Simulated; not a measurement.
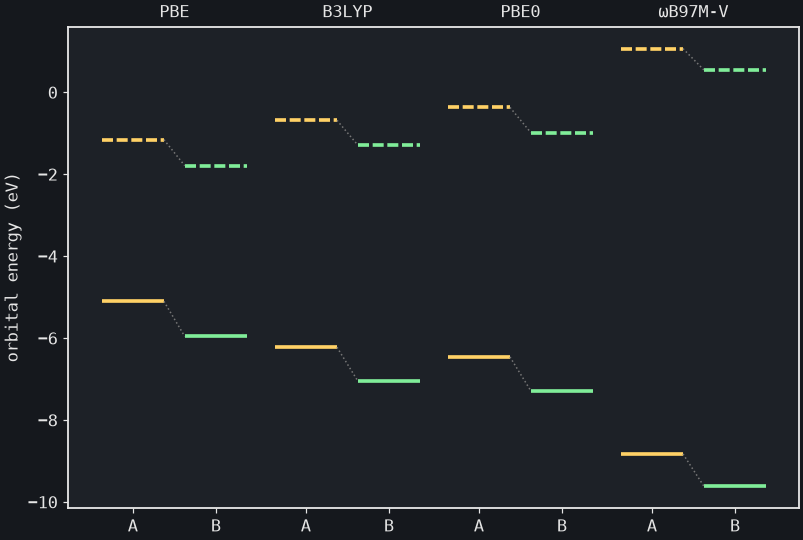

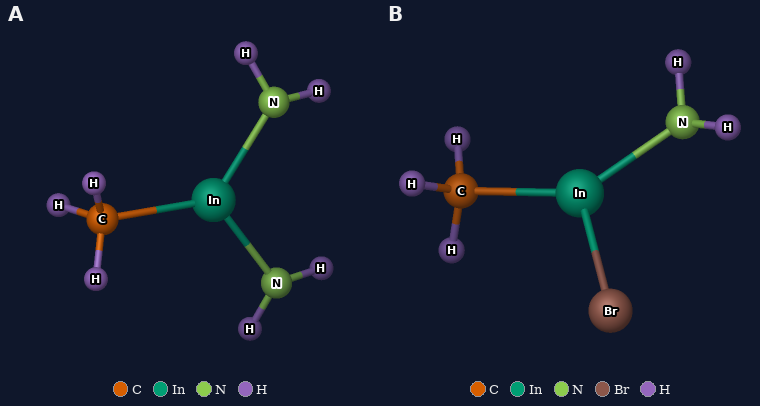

One change: A, CH₇InN₂ (SMILES [CH3][In]([NH2])[NH2]), becomes B, CH₅BrInN (SMILES [CH3][In]([NH2])[Br]). NH₂ on In is replaced by Br. HOMO (solid) and LUMO (dashed) computed in def2-TZVPP at PBE0-D4/def2-TZVP geometries, both minima by their frequencies, gas phase. Empty levels above zero depend strongly on the basis.

### What does the change do to HOMO and LUMO?

PBE: the HOMO falls by 0.86 eV, the LUMO falls by 0.63 eV, and the separation goes from 3.95 to 4.17 eV. B3LYP: the HOMO falls by 0.82 eV, the LUMO falls by 0.60 eV, and the separation goes from 5.54 to 5.76 eV. PBE0: the HOMO falls by 0.83 eV, the LUMO falls by 0.61 eV, and the separation goes from 6.09 to 6.30 eV. ωB97M-V: the HOMO falls by 0.78 eV, the LUMO falls by 0.52 eV, and the separation goes from 9.90 to 10.16 eV.

### Do the functionals agree on the effect?

They agree on the direction for both levels; the HOMO shift lies between −0.86 and −0.78 eV and the LUMO shift between −0.63 and −0.52 eV, while the separations themselves differ by up to 6.0 eV between functionals.

Note: core potentials past krypton; spin-orbit coupling is left out, and with In it can shift these values.
